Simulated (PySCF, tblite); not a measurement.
**C₅H₁₁B₂GeN: geometry, infrared bands and NMR shifts**

Wanted: the infrared bands and NMR shifts of C₅H₁₁B₂GeN (`C#[C][GeH2][C@@H]1BCCNB1`), by calculation.

Computed with tblite 0.8.0 and PySCF 2.14.0, with density-fitted response routines of our own, on a single molecule in the gas phase. Atoms count from 0, in the outputs and in this text.

### 1 Starting geometry

20 atoms, charge 0, multiplicity 1; geometry from: force field or distance geometry start.

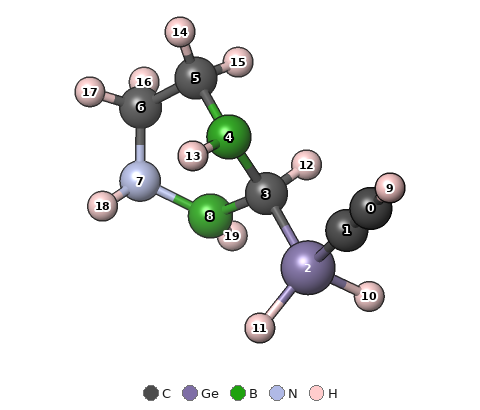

As it starts; carbon dark grey, germanium purple, boron green, nitrogen light blue, hydrogen pink, atoms numbered.

### 2 Relaxing the molecule with GFN2-xTB

Job settings and geometry (Å):

```
{"job": {"kind": "relax", "xc": "GFN2-xTB", "basis": "xTB"}, "charge": 0, "multiplicity": 1}
C      4.062300     1.191800    -0.197000
C      3.276500     0.276100    -0.180400
Ge     2.064000    -1.189700    -0.103300
C      0.332300    -0.588700    -0.694800
B     -0.022700     0.900100    -0.213700
C     -1.487100     1.288000    -0.757400
C     -2.536000     0.408600    -0.159700
N     -2.078400    -0.812200     0.432400
B     -0.886200    -1.468700    -0.236900
H      4.702500     2.001600    -0.209600
H      2.573600    -2.237400    -1.124500
H      2.092300    -1.830100     1.283800
H      0.311000    -0.541300    -1.786300
H      0.200200     1.212500     0.913700
H     -1.693300     2.368100    -0.661700
H     -1.464400     1.058400    -1.828800
H     -3.290100     0.193500    -0.934200
H     -3.038700     1.009100     0.643000
H     -2.026300    -0.786100     1.477600
H     -1.096600    -2.442900    -0.894400
```

Command:

```sh
$ OMP_NUM_THREADS=1 python probes_run.py task.json out
```

This one command runs all jobs of the session in turn.

The program printed:

```text
step      E/eV     max force
  0    -639.07120    3.058
  1    -639.42976    2.340
  2    -639.42322    5.348
  3    -639.62801    0.691
  4    -639.67377    0.665
  5    -639.72335    0.822
  6    -639.74320    0.362
  7    -639.76362    0.347
  8    -639.79451    0.790
  9    -639.83783    1.015
 10    -639.88462    0.833
 11    -639.93246    0.624
 12    -639.99451    0.842
 13    -640.07310    1.423
 14    -640.17586    1.404
 15    -640.28776    0.992
 16    -640.40240    0.932
 17    -640.50764    1.187
 18    -640.48233    2.129
 19    -640.66035    1.272
 20    -640.70488    0.469
 21    -640.74609    0.417
 22    -640.78754    0.609
 23    -640.80963    0.427
 24    -640.84646    0.347
 25    -640.86289    0.365
 26    -640.87797    0.351
 27    -640.88726    0.258
 28    -640.89490    0.211
 29    -640.90207    0.290
 30    -640.91058    0.226
 31    -640.91707    0.182
 32    -640.92094    0.157
 33    -640.92366    0.127
 34    -640.92645    0.153
 35    -640.92995    0.182
 36    -640.93415    0.215
 37    -640.93833    0.198
 38    -640.94168    0.141
 39    -640.94443    0.132
 40    -640.94725    0.156
 41    -640.95020    0.200
 42    -640.95297    0.164
 43    -640.95518    0.150
 44    -640.95687    0.130
 45    -640.95838    0.118
 46    -640.95978    0.126
 47    -640.96076    0.089
 48    -640.96134    0.060
 49    -640.96175    0.055
 50    -640.96214    0.057
 51    -640.96256    0.053
 52    -640.96292    0.037
 53    -640.96319    0.030
 54    -640.96340    0.042
 55    -640.96361    0.044
 56    -640.96383    0.040
 57    -640.96407    0.036
 58    -640.96434    0.034
 59    -640.96467    0.047
 60    -640.96502    0.059
 61    -640.96538    0.067
 62    -640.96575    0.057
 63    -640.96615    0.048
 64    -640.96654    0.060
 65    -640.96686    0.056
 66    -640.96714    0.058
 67    -640.96744    0.053
 68    -640.96780    0.047
 69    -640.96816    0.051
 70    -640.96844    0.038
 71    -640.96863    0.030
 72    -640.96878    0.031
 73    -640.96895    0.039
 74    -640.96912    0.039
 75    -640.96932    0.039
 76    -640.96956    0.043
 77    -640.96984    0.039
 78    -640.97009    0.040
 79    -640.97028    0.034
 80    -640.97046    0.032
 81    -640.97068    0.040
 82    -640.97099    0.054
 83    -640.97136    0.053
 84    -640.97175    0.062
 85    -640.97213    0.057
 86    -640.97257    0.053
 87    -640.97304    0.066
 88    -640.97343    0.046
 89    -640.97370    0.033
 90    -640.97393    0.043
 91    -640.97420    0.057
 92    -640.97460    0.063
 93    -640.97505    0.037
 94    -640.97531    0.036
 95    -640.97550    0.033
 96    -640.97567    0.031
 97    -640.97585    0.032
 98    -640.97604    0.026
 99    -640.97622    0.040
100    -640.97641    0.047
101    -640.97663    0.039
102    -640.97690    0.037
103    -640.97723    0.040
104    -640.97762    0.051
105    -640.97802    0.049
106    -640.97841    0.045
107    -640.97876    0.043
108    -640.97913    0.066
109    -640.97941    0.099
110    -640.97970    0.053
111    -640.97997    0.031
112    -640.98012    0.032
113    -640.98035    0.051
114    -640.98061    0.055
115    -640.98086    0.047
116    -640.98105    0.033
117    -640.98121    0.027
118    -640.98139    0.036
119    -640.98152    0.045
120    -640.98175    0.043
121    -640.98204    0.041
122    -640.98226    0.035
123    -640.98239    0.025
124    -640.98246    0.018
125    -640.98253    0.022
126    -640.98266    0.035
127    -640.98284    0.050
128    -640.98304    0.053
129    -640.98320    0.036
130    -640.98331    0.024
131    -640.98341    0.026
132    -640.98353    0.024
133    -640.98365    0.062
134    -640.98369    0.033
135    -640.98384    0.023
136    -640.98394    0.044
137    -640.98410    0.023
138    -640.98419    0.025
139    -640.98425    0.031
140    -640.98435    0.034
141    -640.98449    0.040
142    -640.98472    0.032
143    -640.98487    0.081
144    -640.98530    0.053
145    -640.98570    0.050
146    -640.98473    0.216
147    -640.98634    0.080
148    -640.98677    0.039
149    -640.98731    0.098
150    -640.98775    0.117
151    -640.98884    0.121
152    -640.99158    0.074
153    -640.98048    0.925
154    -640.99358    0.119
155    -640.99507    0.107
156    -640.99789    0.114
157    -640.99090    1.074
158    -641.00172    0.071
159    -641.00345    0.200
160    -641.00444    0.377
161    -641.00750    0.081
162    -641.00867    0.101
163    -641.01264    0.140
164    -641.01634    0.212
165    -641.01962    0.163
166    -641.02156    0.161
167    -641.02327    0.107
168    -641.02494    0.188
169    -641.02747    0.130
170    -641.03063    0.094
171    -641.03393    0.098
172    -641.03598    0.141
173    -641.03844    0.139
174    -641.04234    0.179
175    -641.04654    0.115
176    -641.05011    0.197
177    -641.05343    0.246
178    -641.05749    0.318
179    -641.06241    0.297
180    -641.06904    0.174
181    -641.06814    0.554
182    -641.08168    0.266
183    -641.08650    0.198
184    -641.09338    0.122
185    -641.10153    0.294
186    -641.11071    0.339
187    -641.12049    0.224
188    -641.12854    0.271
189    -641.13471    0.248
190    -641.14459    0.279
191    -641.15446    0.208
192    -641.16294    0.286
193    -641.16971    0.177
194    -641.17210    0.212
195    -641.17571    0.200
196    -641.17766    0.198
197    -641.17994    0.086
198    -641.18430    0.219
199    -641.18665    0.192
200    -641.18958    0.126
201    -641.19356    0.102
202    -641.19542    0.132
203    -641.19782    0.122
204    -641.19955    0.084
205    -641.20167    0.102
206    -641.20352    0.070
207    -641.20482    0.069
208    -641.20568    0.065
209    -641.20642    0.062
210    -641.20717    0.066
211    -641.20778    0.055
212    -641.20828    0.062
213    -641.20873    0.049
214    -641.20918    0.047
215    -641.20970    0.052
216    -641.21029    0.064
217    -641.21091    0.061
218    -641.21148    0.053
219    -641.21191    0.040
220    -641.21220    0.031
221    -641.21243    0.058
222    -641.21262    0.030
223    -641.21276    0.027
224    -641.21285    0.021
225    -641.21293    0.017
226    -641.21301    0.021
227    -641.21309    0.019
228    -641.21316    0.016
229    -641.21321    0.015
230    -641.21325    0.017
231    -641.21328    0.016
232    -641.21331    0.015
233    -641.21333    0.015
234    -641.21336    0.014
235    -641.21339    0.016
236    -641.21343    0.014
237    -641.21346    0.012
238    -641.21348    0.014
239    -641.21349    0.018
240    -641.21350    0.021
241    -641.21352    0.019
242    -641.21353    0.016
243    -641.21355    0.007
```

It took 2.2 s on 1 thread of Arm Neoverse V1, shared host; peak memory 0.18 GiB.

Along the way: (not every step is listed) (the energy doesn't fall at every step)

```csv
step,energy from step 0 (eV),largest force (eV/Å)
0,0.0000,3.0581
1,-0.3586,2.3396
2,-0.3520,5.3479
3,-0.5568,0.6908
4,-0.6026,0.6651
5,-0.6522,0.8217
6,-0.6720,0.3620
7,-0.6924,0.3465
8,-0.7233,0.7900
31,-1.8459,0.1822
54,-1.8922,0.0417
77,-1.8986,0.0387
100,-1.9052,0.0468
123,-1.9112,0.0249
146,-1.9135,0.2157
169,-1.9563,0.1296
192,-2.0917,0.2863
215,-2.1385,0.0519
238,-2.1423,0.0139
239,-2.1423,0.0180
240,-2.1423,0.0206
241,-2.1423,0.0192
242,-2.1423,0.0156
243,-2.1424,0.0073
```

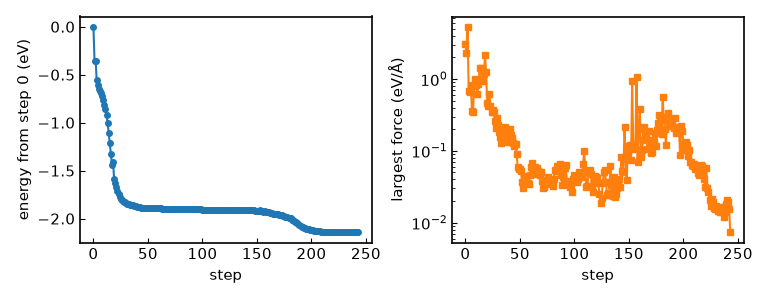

Energy and largest force along the relaxation.

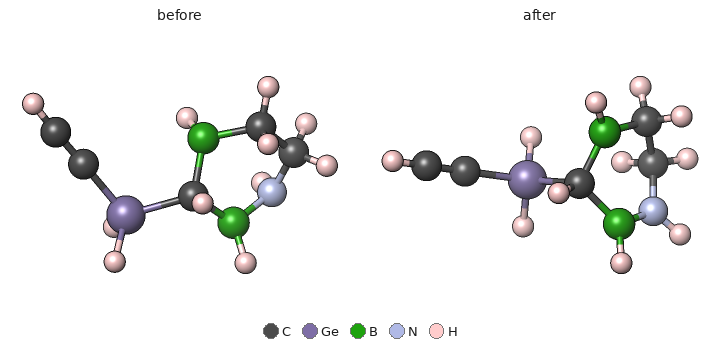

The geometry before (left) and after (right).

Distances of close pairs at the start and the end, largest changes first:

```csv
bond,before (Å),after (Å),change (Å)
N7–B8,1.517,1.381,-0.136
Ge2–C3,1.926,1.997,+0.071
C3–B4,1.604,1.552,-0.053
C5–C6,1.494,1.534,+0.041
N7–H18,1.047,1.007,-0.040
Ge2–H10,1.549,1.514,-0.035
B4–C5,1.610,1.580,-0.029
C0–H9,1.032,1.053,+0.021
```

The end geometry stands in the next job.

### 3 Vibrational analysis with GFN2-xTB

Job settings and geometry (Å):

```
{"job": {"kind": "ir", "xc": "GFN2-xTB", "basis": "xTB"}, "charge": 0, "multiplicity": 1}
C      4.388093     0.243572    -0.234949
C      3.256172    -0.014589     0.081036
Ge     1.438124    -0.403411     0.498854
C      0.355659    -0.165844    -1.162845
B     -0.347223     1.213268    -1.056007
C     -1.680450     1.272261    -0.209317
C     -2.023786    -0.056898     0.475538
N     -1.853881    -1.169485    -0.441878
B     -0.741615    -1.305315    -1.248592
H      5.384209     0.466323    -0.495288
H      1.419263    -1.818558     1.036758
H      1.103686     0.496908     1.668245
H      1.095602    -0.224666    -1.966455
H      0.028535     2.172516    -1.618173
H     -1.655465     2.061911     0.546107
H     -2.497392     1.541232    -0.887568
H     -3.050391    -0.046274     0.854813
H     -1.353917    -0.193497     1.339278
H     -2.607584    -1.837490    -0.433918
H     -0.662789    -2.221284    -1.977764
```

The program printed:

```text
mode    cm-1     km/mol
  1     -21.2      0.39
  2      71.8      0.13
  3      90.8      0.41
  4     119.0      0.87
  5     156.4      0.72
  6     193.7      0.68
  7     208.7      0.82
  8     267.4     13.91
  9     321.6      0.52
 10     410.8     47.79
 11     431.8     12.25
 12     478.2     11.12
 13     500.1     25.22
 14     510.8     70.11
 15     572.2      2.75
 16     590.1      3.17
 17     636.5      5.92
 18     663.6     29.57
 19     686.2     59.35
 20     696.3     98.56
 21     709.9    241.64
 22     766.5     88.70
 23     813.8     83.14
 24     826.1     27.51
 25     841.2    232.71
 26     861.4     36.03
 27     912.0     14.43
 28     948.0      7.91
 29     964.6     11.55
 30    1027.8     15.48
 31    1095.6    147.28
 32    1119.4     55.75
 33    1151.5     42.60
 34    1167.6      1.93
 35    1183.9    118.89
 36    1217.9     50.52
 37    1291.0     47.65
 38    1300.1     31.13
 39    1329.7     42.07
 40    1442.6    145.50
 41    1457.0      8.10
 42    1486.5     22.00
 43    1878.6    295.90
 44    1932.9    518.23
 45    2181.3     16.56
 46    2600.9    236.25
 47    2606.6    140.90
 48    2841.8     66.54
 49    2920.7     59.43
 50    2935.0     56.51
 51    2939.5     65.80
 52    2967.4     43.50
 53    3340.7      0.14
 54    3463.1      2.82
```

It took 0.93 s on 1 thread of Arm Neoverse V1, shared host; peak memory 0.18 GiB.

Which atoms move in the most intense modes:

```csv
cm⁻¹,km/mol,atoms
710,241.6,"H11 50 %, H10 21 %, H9 13 %"
841,232.7,"H11 41 %, H10 40 %"
1096,147.3,"H12 76 %, C3 14 %"
1443,145.5,"N7 32 %, B8 25 %"
1879,295.9,"H10 54 %, H11 45 %"
1933,518.2,"H11 54 %, H10 45 %"
2601,236.2,H19 86 %
2607,140.9,H13 86 %
```

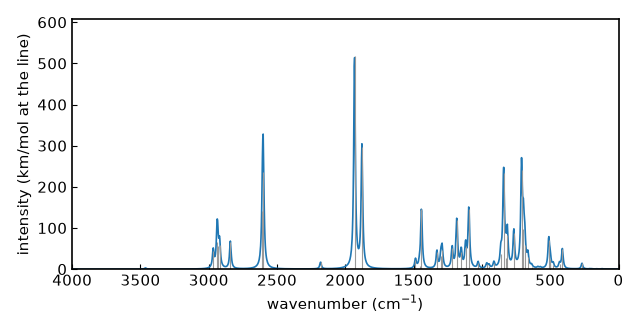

The infrared spectrum from these modes, unscaled. Lines are broadened to a width of 14 cm⁻¹ (Lorentzian).

[end of part 1 of 2]
